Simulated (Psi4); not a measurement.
**One shape, several levels: singlet [GaH2O2]+**

Wanted: a comparison of 3 runs (DSD-PBEP86/def2-SVPD, HSE06/def2-SVPD, wB97X-V/def2-SVPD) of singlet [GaH2O2]+. 

The calculation is run with Psi4 1.11.

### Step 1. The molecule

[GaH2O2]+: 5 atoms, total charge +1, spin state singlet. As SMILES of the parent species, `[OH][Ga][OH]`. The shape is that of a PBE0-D4/def2-TZVP optimisation. This is one conformer, not always the lowest. That shape belongs to the parent species and isn't relaxed for this state.

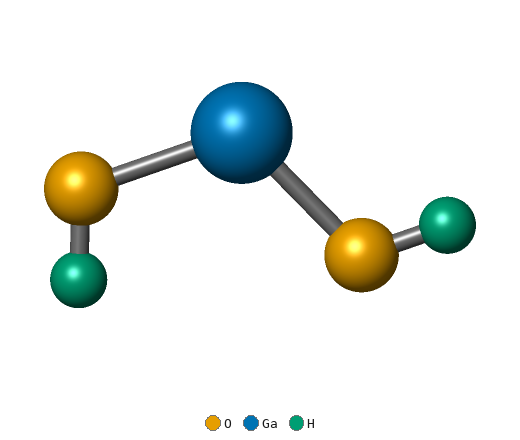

Viewed from a chosen angle; oxygen amber, gallium blue, hydrogen teal.

### Step 2. The energy at DSD-PBEP86/def2-SVPD (density fitting for correlation) (run 1)

Contents of run_ase.py:

```python
import numpy as np
from ase.calculators.psi4 import Psi4
from ase import Atoms

mol = Atoms(['O', 'Ga', 'O', 'H', 'H'], positions=[
    [-0.370600, 0.021600, -1.274400],
    [-0.311700, -0.753800, 0.353600],
    [0.618200, 0.154900, 1.591100],
    [-0.867400, -0.464600, -1.936500],
    [0.981500, 0.968200, 1.224700],
])
calc = Psi4(atoms=mol, method='dsd-pbep86', basis='def2-SVPD', memory='1600MB', num_threads=1, charge=1, multiplicity=1, label='psi4-calc')
calc.psi4.set_options({'puream': True, 'e_convergence': 1e-09, 'd_convergence': 1e-08, 'scf_type': 'pk', 'dft_radial_points': 99, 'dft_spherical_points': 590, 'num_frozen_docc': 11})
mol.calc = calc

print(f'energy: {mol.get_potential_energy():.6f} eV')
```

Run with:

```sh
$ python run_ase.py
```

psi4-calc.dat:

```text
[...]
  Running in c1 symmetry.
[...]
  Nuclear repulsion =  182.431292115847441
[...]
  Multiplicity = 1
[...]
  Nalpha       = 24
  Nbeta        = 24
[...]
    Number of basis functions: 100
[...]
   @RKS iter   1: -2073.24701233411724   -2.97823e+00   2.27540e-02 DIIS/ADIIS
[...]
   @RKS iter  12: -2074.45975794593733   -2.27374e-11   8.12691e-09 DIIS
[...]
  @RKS Final Energy: -2074.45975794593733
   => Energetics <=
    Nuclear Repulsion Energy =            182.4312921158474410
    One-Electron Energy =               -3242.3779386106298261
    Two-Electron Energy =                1011.7818783002254577
    DFT Exchange-Correlation Energy =     -26.2949897513806086
    Empirical Dispersion Energy =           0.0000000000000000
    VV10 Nonlocal Energy =                  0.0000000000000000
    Total Energy =                      -2074.4597579459373264
[...]
 Multipole Moments:
 ------------------------------------------------------------------------------------
     Multipole            Electronic (a.u.)      Nuclear  (a.u.)        Total (a.u.)
 ------------------------------------------------------------------------------------
 L = 1.  Multiply by 2.5417464519 to convert [e a0] to [Debye]
 Dipole X            :         -2.2734756            1.3598250           -0.9136507
 Dipole Y            :         -4.5132923            3.2045837           -1.3087086
 Dipole Z            :          1.2372704           -1.6796047           -0.4423342
 Magnitude           :                                                    1.6562413
[...]
```

On the terminal:

```text
energy: -56457.615385 eV
```

It took 26 s on 1 thread of Intel Xeon Platinum 8175M at 2.50GHz (Skylake/Cascade Lake), shared host; peak memory 0.8 GiB.

### Step 3. Energy and forces at HSE06/def2-SVPD (run 2)

Contents of job.in:

```
memory 1600 mb

molecule {
  1 1
  O     -0.370600     0.021600    -1.274400
  Ga    -0.311700    -0.753800     0.353600
  O      0.618200     0.154900     1.591100
  H     -0.867400    -0.464600    -1.936500
  H      0.981500     0.968200     1.224700
  symmetry c1
}

set basis def2-SVPD
set reference rks
set puream true
set e_convergence 1e-09
set d_convergence 1e-08
set scf_type pk
set dft_radial_points 99
set dft_spherical_points 590

E, wfn = gradient("hse06", return_wfn=True)
```

Run with:

```sh
$ psi4 -i job.in -o job.out -n 1
```

job.out:

```text
[...]
  Running in c1 symmetry.
[...]
  Nuclear repulsion =  182.431292115847441
[...]
  Multiplicity = 1
[...]
  Nalpha       = 24
  Nbeta        = 24
[...]
    Number of basis functions: 100
[...]
   @RKS iter   1: -2073.97745997375523   -1.94233e+00   2.46731e-02 DIIS/ADIIS
[...]
   @RKS iter  12: -2075.44134693464139   -4.54747e-12   9.64564e-09 DIIS
[...]
  @RKS Final Energy: -2075.44134693464139
   => Energetics <=
    Nuclear Repulsion Energy =            182.4312921158474410
    One-Electron Energy =               -3241.6715789461727582
    Two-Electron Energy =                1054.2438149169981898
    DFT Exchange-Correlation Energy =     -70.4448750213145161
    Empirical Dispersion Energy =           0.0000000000000000
    VV10 Nonlocal Energy =                  0.0000000000000000
    Total Energy =                      -2075.4413469346413876
[...]
  -Total Gradient:
     Atom            X                  Y                   Z
    ------   -----------------  -----------------  -----------------
       1        0.007917384954     0.028971935890    -0.028957574949
       2       -0.030291942255    -0.056868918377     0.010386083857
       3        0.019318920222     0.036268530835    -0.006584822234
       4        0.004945833649    -0.000367811018     0.016267790753
       5       -0.001932136316    -0.008040686988     0.008825492324
[...]
```

It took 80 s on 1 thread of Intel Xeon Platinum 8175M at 2.50GHz (Skylake/Cascade Lake), shared host; peak memory 0.85 GiB.

### Step 4. A single-point energy at wB97X-V/def2-SVPD (run 3)

Contents of calc.dat:

```
memory 1600 mb

molecule geom {
  1 1
  O
  Ga 1 R2
  O 2 R3 1 A3
  H 1 R4 2 A4 3 D4
  H 3 R5 2 A5 1 D5

  R2 = 1.804189
  R3 = 1.794953
  A3 = 114.92572
  R4 = 0.959988
  A4 = 114.93381
  D4 = 179.95981
  R5 = 0.963168
  A5 = 111.13841
  D5 = 0.04549
  units angstrom
  symmetry c1
  no_reorient
  no_com
}

set basis def2-SVPD
set reference rks
set puream true
set e_convergence 1e-09
set d_convergence 1e-08
set scf_type pk
set dft_radial_points 99
set dft_spherical_points 590

e = energy('wb97x-v')
```

Run with:

```sh
$ psi4 -n 1 calc.dat calc.out
```

calc.out:

```text
[...]
  Running in c1 symmetry.
[...]
  Nuclear repulsion =  182.431293600732971
[...]
  Multiplicity = 1
[...]
  Nalpha       = 24
  Nbeta        = 24
[...]
    Number of basis functions: 100
[...]
   @RKS iter   1: -2074.19031366110994   -2.38251e+00   2.43183e-02 ADIIS/DIIS
[...]
   @RKS iter  14: -2075.61249958460303   -1.81899e-12   1.97274e-09 DIIS
[...]
  @RKS Final Energy: -2075.61249958460303
   => Energetics <=
    Nuclear Repulsion Energy =            182.4312936007329711
    One-Electron Energy =               -3241.4388843362212356
    Two-Electron Energy =                1054.2578787590766751
    DFT Exchange-Correlation Energy =     -71.0645327422308668
    Empirical Dispersion Energy =           0.0000000000000000
    VV10 Nonlocal Energy =                  0.2017451340392094
    Total Energy =                      -2075.6124995846030288
[...]
 Multipole Moments:
 ------------------------------------------------------------------------------------
     Multipole            Electronic (a.u.)      Nuclear  (a.u.)        Total (a.u.)
 ------------------------------------------------------------------------------------
 L = 1.  Multiply by 2.5417464519 to convert [e a0] to [Debye]
 Dipole X            :         -0.0001627            0.0001009           -0.0000618
 Dipole Y            :          4.0628319           -2.6126430            1.4501888
 Dipole Z            :          2.8715809           -2.8484463            0.0231346
 Magnitude           :                                                    1.4503734
[...]
```

Wall time 2.2 min (1 thread of Intel Xeon Platinum 8175M at 2.50GHz (Skylake/Cascade Lake), shared host); peak memory 0.85 GiB.

### Step 5. The series

```csv
run,level,task,fitting correlation,energy (Eh),HOMO energy (eV),LUMO energy (eV),HOMO–LUMO gap (eV),wall time
1,DSD-PBEP86/def2-SVPD (density fitting for correlation),energy,density fitting,-2074.779114,-18.01,-9.54,8.46,26 s
2,HSE06/def2-SVPD,gradient,–,-2075.441347,-14.94,-11.88,3.06,80 s
3,wB97X-V/def2-SVPD,energy,–,-2075.612500,-17.81,-9.32,8.49,2.2 min
```

### Step 6. What came out

| quantity | value |
| --- | --- |
| run 3: total energy | -2075.61250 Eh |
| run 3: HOMO energy | -17.81 eV |
| run 3: LUMO energy | -9.32 eV |
| run 3: HOMO–LUMO gap | 8.49 eV |

In words: The HOMO–LUMO gap runs from 3.06 eV (HSE06/def2-SVPD) to 8.49 eV (wB97X-V/def2-SVPD). Totals of different functionals can't be ranked against each other. All runs together took 4 min, the longest 2.2 min.
